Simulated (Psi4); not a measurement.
## Run report: CH3AlO, energy and gradient calculation

CH3AlO, SMILES [CH3][Al]=[O], computed with TPSSh/def2-SVPD, RKS (Psi4 1.11).

The geometry comes from this level: PBE0-D4/def2-TZVP.

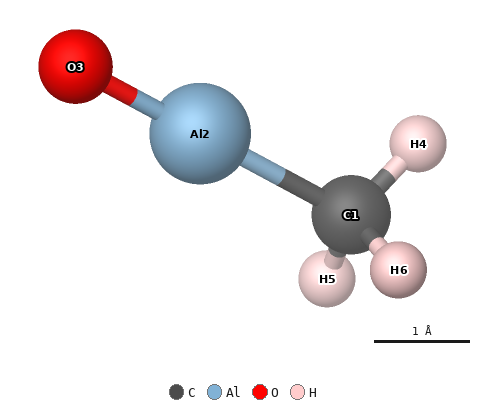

**Figure 1.** The structure as given in the input (ball-and-stick view, seen at a tilt; atoms are numbered from 1 in the order of the input). Sticks mark near contacts. Bond lengths as drawn: Al–C 1.93 Å, Al–O 1.60 Å and C–H 1.09 Å.

### Input (job.py)
```python
import psi4

psi4.set_memory(1600000000)
psi4.set_num_threads(1)
psi4.set_output_file('psi4.out', False)

geom = psi4.geometry("""
0 1
C     -0.412500     0.498200    -0.315400
Al     0.696700    -0.841400     0.532500
O      1.611700    -1.946300     1.232100
H      0.065200     1.479100    -0.263900
H     -1.383600     0.560900     0.180800
H     -0.577400     0.249400    -1.366100
units angstrom
symmetry c1
""")

psi4.set_options({
    'basis': 'def2-SVPD',
    'scf_type': 'df',
    'guess': 'huckel',
})

E, wfn = psi4.gradient('TPSSH', molecule=geom, return_wfn=True)
print('gradient / Eh bohr^-1')
print(E.np.round(6))
print(f'energy = {wfn.energy():.10f} Eh')
```

Machine: 1 thread of Intel Xeon (Sapphire Rapids), 16 GiB of memory available, shared host.

Launched with:
```bash
python job.py
```

### Output
```
Psi4 1.11 release

gradient() will perform analytic gradient computation.

   => Loading Basis Set <=

    Name: DEF2-SVPD
    Role: ORBITAL
    Keyword: BASIS

         ---------------------------------------------------------
                                   SCF
                              RKS Reference
                        1 Threads,   1525 MiB Core
         ---------------------------------------------------------

  ==> Geometry <==

    Molecular point group: c1
    Full point group: C1

    Geometry (in Angstrom), charge = 0, multiplicity = 1:

       Center              X                  Y                   Z               Mass
    ------------   -----------------  -----------------  -----------------  -----------------
         C           -1.062783685352     1.283501906255    -0.812463779301    12.000000000000
         AL           0.046416314648    -0.056098093745     0.035436220699    26.981538530000
         O            0.961416314648    -1.160998093745     0.735036220699    15.994914619570
         H           -0.585083685352     2.264401906255    -0.760963779301     1.007825032230
         H           -2.033883685352     1.346201906255    -0.316263779301     1.007825032230
         H           -1.227683685352     1.034701906255    -1.863163779301     1.007825032230

  Running in c1 symmetry.

  Rotational constants: A =      5.32716  B =      0.16349  C =      0.16349 [cm^-1]
  Rotational constants: A = 159704.10692  B =   4901.19186  C =   4901.18982 [MHz]
  Nuclear repulsion =   83.909553177892164

  Charge       = 0
  Multiplicity = 1
  Electrons    = 30
  Nalpha       = 15
  Nbeta        = 15

  ==> Algorithm <==

  SCF Algorithm Type is DF.
  DIIS enabled.
  MOM disabled.
  Fractional occupation disabled.
  Guess Type is HUCKEL.
  Energy threshold   = 1.00e-08
  Density threshold  = 1.00e-08
  Integral threshold = 1.00e-12

  ==> Primary Basis <==

  Basis Set: DEF2-SVPD
    Blend: DEF2-SVPD
    Number of shells: 39
    Number of basis functions: 91
    Number of Cartesian functions: 97
    Spherical Harmonics?: true
    Max angular momentum: 2

  ==> DFT Potential <==

   => LibXC <=

    Version 7.1.2

   => Composite Functional: TPSSH <=

    TPSSh Hyb-GGA Exchange-Correlation Functional

    Deriv               =              1
    GGA                 =           TRUE
    Meta                =           TRUE

    Exchange Hybrid     =           TRUE
    MP2 Hybrid          =          FALSE

   => Exchange Functionals <=

    0.9000   Tao, Perdew, Staroverov & Scuseria

   => Exact (HF) Exchange <=

    0.1000               HF

   => Correlation Functionals <=

    1.0000   Tao, Perdew, Staroverov & Scuseria

   => LibXC Density Thresholds  <==

    XC_HYB_MGGA_XC_TPSSH:  1.00E-15

   => Molecular Quadrature <=

    Radial Scheme          =       TREUTLER
    Pruning Scheme         =           NONE
    Nuclear Scheme         =       TREUTLER

    Blocking Scheme        =         OCTREE
    BS radius alpha        =              1
    Pruning alpha          =              1
    Radial Points          =             75
    Spherical Points       =            302
    Total Points           =         131338
    Total Blocks           =           1052
    Max Points             =            256
    Max Functions          =             90
    Weights Tolerance      =       1.00E-15

   => Loading Basis Set <=

    Name: (DEF2-SVPD AUX)
    Role: JKFIT
    Keyword: DF_BASIS_SCF

  ==> Integral Setup <==

  DFHelper Memory: AOs need 0.023 GiB; user supplied 0.361 GiB.
  SCF_SUBTYPE=INCORE selected. In-core MEM_DF algorithm will be used.
  Using in-core AOs.

  ==> MemDFJK: Density-Fitted J/K Matrices <==

    J tasked:                   Yes
    K tasked:                   Yes
    wK tasked:                   No
    Memory [MiB]:               370
    Algorithm:                 Core
    Schwarz Cutoff:           1E-12
    Mask sparsity (%):       0.6279
    Fitting Condition:        1E-10

   => Auxiliary Basis Set <=

  Basis Set: (DEF2-SVPD AUX)
    Blend: DEF2-UNIVERSAL-JKFIT
    Number of shells: 106
    Number of basis functions: 334
    Number of Cartesian functions: 397
    Spherical Harmonics?: true
    Max angular momentum: 4

  Cached 100.0% of DFT collocation blocks in 0.756 [GiB].

  Minimum eigenvalue in the overlap matrix is 4.9086359851E-04.
  Reciprocal condition number of the overlap matrix is 6.3366043867E-05.
    Using symmetric orthogonalization.

  ==> Pre-Iterations <==

   -------------------------------------------------------
    Irrep   Nso     Nmo     Nalpha   Nbeta   Ndocc  Nsocc
   -------------------------------------------------------
     A         91      91      15      15      15       0
   -------------------------------------------------------
    Total      91      91      15      15      15       0
   -------------------------------------------------------

  ==> Iterations <==

                           Total Energy        Delta E     RMS |[F,P]|

   @DF-RKS iter   1:  -356.65882682820234   -3.56659e+02   1.46435e-02 DIIS/ADIIS
   @DF-RKS iter   2:  -350.22716950034004    6.43166e+00   2.99978e-02 DIIS/ADIIS
   @DF-RKS iter   3:  -357.06645106523524   -6.83928e+00   9.46914e-03 DIIS/ADIIS
   @DF-RKS iter   4:  -357.30749942125050   -2.41048e-01   5.39753e-03 DIIS/ADIIS
   @DF-RKS iter   5:  -357.40875409594582   -1.01255e-01   1.54323e-03 DIIS/ADIIS
   @DF-RKS iter   6:  -357.41316216663330   -4.40807e-03   1.23356e-03 DIIS/ADIIS
   @DF-RKS iter   7:  -357.41677907458489   -3.61691e-03   7.84523e-04 DIIS/ADIIS
   @DF-RKS iter   8:  -357.41914644122556   -2.36737e-03   2.61519e-05 DIIS
   @DF-RKS iter   9:  -357.41914930655014   -2.86532e-06   4.04593e-06 DIIS
   @DF-RKS iter  10:  -357.41914936571061   -5.91605e-08   2.31103e-06 DIIS
   @DF-RKS iter  11:  -357.41914938666957   -2.09590e-08   2.90970e-08 DIIS
   @DF-RKS iter  12:  -357.41914938667310   -3.52429e-12   9.84425e-09 DIIS
  Energy and wave function converged.

  ==> Post-Iterations <==

   Electrons on quadrature grid:
      Ntotal   =   30.0000067226 ; deviation = 6.723e-06

    Orbital Energies [Eh]
    ---------------------

    Doubly Occupied:

       1A    -55.910995     2A    -18.994352     3A    -10.155307
       4A     -4.088811     5A     -2.637746     6A     -2.637746
       7A     -2.629039     8A     -0.813134     9A     -0.703187
      10A     -0.427066    11A     -0.427045    12A     -0.367829
      13A     -0.272100    14A     -0.242180    15A     -0.242180

    Virtual:

      16A     -0.070148    17A     -0.027204    18A     -0.027204
      19A      0.025679    20A      0.057329    21A      0.059858
      22A      0.059866    23A      0.080741    24A      0.080745
      25A      0.105904    26A      0.147175    27A      0.147188
      28A      0.153578    29A      0.180740    30A      0.180745
      31A      0.232346    32A      0.237678    33A      0.237683
      34A      0.249459    35A      0.288216    36A      0.288222
      37A      0.306091    38A      0.318229    39A      0.318238
      40A      0.320567    41A      0.329788    42A      0.351787
      43A      0.351790    44A      0.401642    45A      0.401664
      46A      0.413727    47A      0.439451    48A      0.455560
      49A      0.455573    50A      0.495203    51A      0.495226
      52A      0.497908    53A      0.636460    54A      0.636469
      55A      0.647082    56A      0.703699    57A      0.703727
      58A      0.733538    59A      0.760239    60A      0.840298
      61A      0.840328    62A      0.896577    63A      0.896590
      64A      0.907294    65A      1.023347    66A      1.023353
      67A      1.086375    68A      1.158287    69A      1.264492
      70A      1.264500    71A      1.530761    72A      1.530772
      73A      1.537556    74A      1.647349    75A      1.840458
      76A      1.863695    77A      1.863742    78A      1.990938
      79A      2.008233    80A      2.008291    81A      2.294776
      82A      2.490215    83A      2.490228    84A      2.759816
      85A      2.893399    86A      2.893493    87A      2.933098
      88A      2.933105    89A      3.083215    90A      3.083275
      91A      3.372425

    Final Occupation by Irrep:
              A
    DOCC [    15 ]
    NA   [    15 ]
    NB   [    15 ]

  @DF-RKS Final Energy:  -357.41914938667310

   => Energetics <=

    Nuclear Repulsion Energy =             83.9095531778921639
    One-Electron Energy =                -660.7040329995292041
    Two-Electron Energy =                 249.9045425900794157
    DFT Exchange-Correlation Energy =     -30.5292121551153812
    Empirical Dispersion Energy =           0.0000000000000000
    VV10 Nonlocal Energy =                  0.0000000000000000
    Total Energy =                       -357.4191493866730411

Computation Completed

Properties will be evaluated at   0.000000,   0.000000,   0.000000 [a0]

Properties computed using the SCF density matrix

 Multipole Moments:

 ------------------------------------------------------------------------------------
     Multipole            Electronic (a.u.)      Nuclear  (a.u.)        Total (a.u.)
 ------------------------------------------------------------------------------------

 L = 1.  Multiply by 2.5417464519 to convert [e a0] to [Debye]
 Dipole X            :          2.3356309           -3.6445458           -1.3089148
 Dipole Y            :         -2.8207622            4.4012802            1.5805180
 Dipole Z            :          1.7850784           -2.7858595           -1.0007811
 Magnitude           :                                                    2.2831685

 ------------------------------------------------------------------------------------

	total time  =         11 seconds =       0.18 minutes

         ------------------------------------------------------------
                                   SCF GRAD
         ------------------------------------------------------------

  ==> Geometry <==

    Molecular point group: c1
    Full point group: C1

    Geometry (in Angstrom), charge = 0, multiplicity = 1:

       Center              X                  Y                   Z               Mass
    ------------   -----------------  -----------------  -----------------  -----------------
         C           -1.062783685352     1.283501906255    -0.812463779301    12.000000000000
         AL           0.046416314648    -0.056098093745     0.035436220699    26.981538530000
         O            0.961416314648    -1.160998093745     0.735036220699    15.994914619570
         H           -0.585083685352     2.264401906255    -0.760963779301     1.007825032230
         H           -2.033883685352     1.346201906255    -0.316263779301     1.007825032230
         H           -1.227683685352     1.034701906255    -1.863163779301     1.007825032230

  Nuclear repulsion =   83.909553177892164

  ==> Basis Set <==

  Basis Set: DEF2-SVPD
    Blend: DEF2-SVPD
    Number of shells: 39
    Number of basis functions: 91
    Number of Cartesian functions: 97
    Spherical Harmonics?: true
    Max angular momentum: 2

  ==> DFJKGrad: Density-Fitted SCF Gradients <==

    Gradient:                    1
    J tasked:                  Yes
    K tasked:                  Yes
    wK tasked:                  No
    Integrals threads:           1
    Memory [MiB]:             1144
    Schwarz Cutoff:          1E-12
    Fitting Condition:       1E-10

   => Auxiliary Basis Set <=

  Basis Set: (DEF2-SVPD AUX)
    Blend: DEF2-UNIVERSAL-JKFIT
    Number of shells: 106
    Number of basis functions: 334
    Number of Cartesian functions: 397
    Spherical Harmonics?: true
    Max angular momentum: 4

  ==> DFT Potential <==

   => LibXC <=

    Version 7.1.2

   => Composite Functional: TPSSH <=

    TPSSh Hyb-GGA Exchange-Correlation Functional

    Deriv               =              1
    GGA                 =           TRUE
    Meta                =           TRUE

    Exchange Hybrid     =           TRUE
    MP2 Hybrid          =          FALSE

   => Exchange Functionals <=

    0.9000   Tao, Perdew, Staroverov & Scuseria

   => Exact (HF) Exchange <=

    0.1000               HF

   => Correlation Functionals <=

    1.0000   Tao, Perdew, Staroverov & Scuseria

   => LibXC Density Thresholds  <==

    XC_HYB_MGGA_XC_TPSSH:  1.00E-15

   => Molecular Quadrature <=

    Radial Scheme          =       TREUTLER
    Pruning Scheme         =           NONE
    Nuclear Scheme         =       TREUTLER

    Blocking Scheme        =         OCTREE
    BS radius alpha        =              1
    Pruning alpha          =              1
    Radial Points          =             75
    Spherical Points       =            302
    Total Points           =         131338
    Total Blocks           =           1052
    Max Points             =            256
    Max Functions          =             90
    Weights Tolerance      =       1.00E-15

  -Total Gradient:
     Atom            X                  Y                   Z
    ------   -----------------  -----------------  -----------------
       1       -0.001935941982     0.002404692466    -0.001528103300
       2        0.010307322997    -0.012451197558     0.007878708119
       3       -0.012860025011     0.015531232953    -0.009831173517
       4       -0.002074702894    -0.005530525874     0.000036115941
       5        0.005356080040    -0.000791994530    -0.002240145912
       6        0.001235809073     0.000804827285     0.005705539681

	total time  =          1 seconds =       0.02 minutes
```

### Standard output
```
gradient / Eh bohr^-1
[[-1.9360e-03  2.4050e-03 -1.5280e-03]
 [ 1.0307e-02 -1.2451e-02  7.8790e-03]
 [-1.2860e-02  1.5531e-02 -9.8310e-03]
 [-2.0750e-03 -5.5310e-03  3.6000e-05]
 [ 5.3560e-03 -7.9200e-04 -2.2400e-03]
 [ 1.2360e-03  8.0500e-04  5.7060e-03]]
energy = -357.4191493867 Eh
```

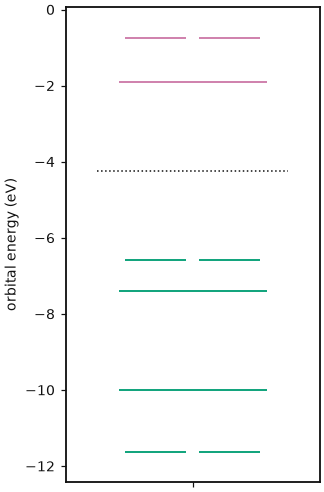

**Figure 2.** Orbital energies near the frontier; the dotted line parts filled from empty levels, and levels within 0.02 eV of each other stand side by side. Highest filled −6.59 eV, lowest empty −1.91 eV, 4.68 eV apart.

### Summary

- outcome: converged
- total energy: −357.419149 hartree
- basis functions: 91
- largest force: 1.154 eV/Å
- HOMO: −6.59 eV
- LUMO: −1.91 eV
- dipole moment: 5.80 D
- wall time: 13 s
- peak memory: 1 GiB
